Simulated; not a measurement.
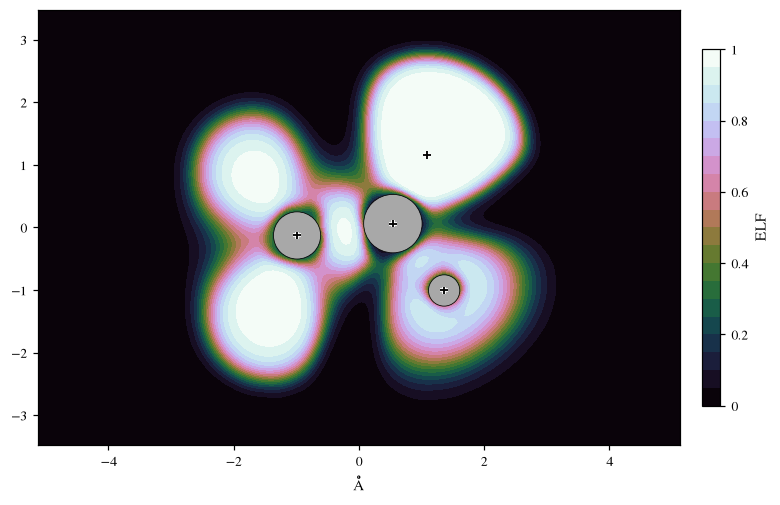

The electron localisation function on a plane through atoms (crosses mark nuclei in the plane; grey discs cover the cores).

The calculation used an electronic-structure code, isolated molecule in a Gaussian basis; Kohn-Sham density functional theory, functional PBE0.

Candidates:
A. AlH6O3P (SMILES [OH][Al-]([OH])([OH])[PH3+])
B. CH5F3Si2 (SMILES F[Si](F)(F)C[SiH3])
C. CH6BFSn (SMILES FB[CH2][SnH3])

### Which system is this?

Candidate C: CH6BFSn on the plane of atoms F3, B2 and H5, which holds C, B, F and H. B–F (1.35 Å): the ELF peaks at about 0.85 between the atoms; a polar covalent bond. C–B (1.54 Å): the ELF peaks at about 0.95 between the atoms: a shared electron pair.

Time and hardware: 3 timed runs behind this (inputs of 10 to 11 atoms) took 3.9 to 6 s of wall time each, on 2 threads of Intel Xeon 6975P-C (Granite Rapids). The hosts were shared, so the times are rough. The program was a development build.
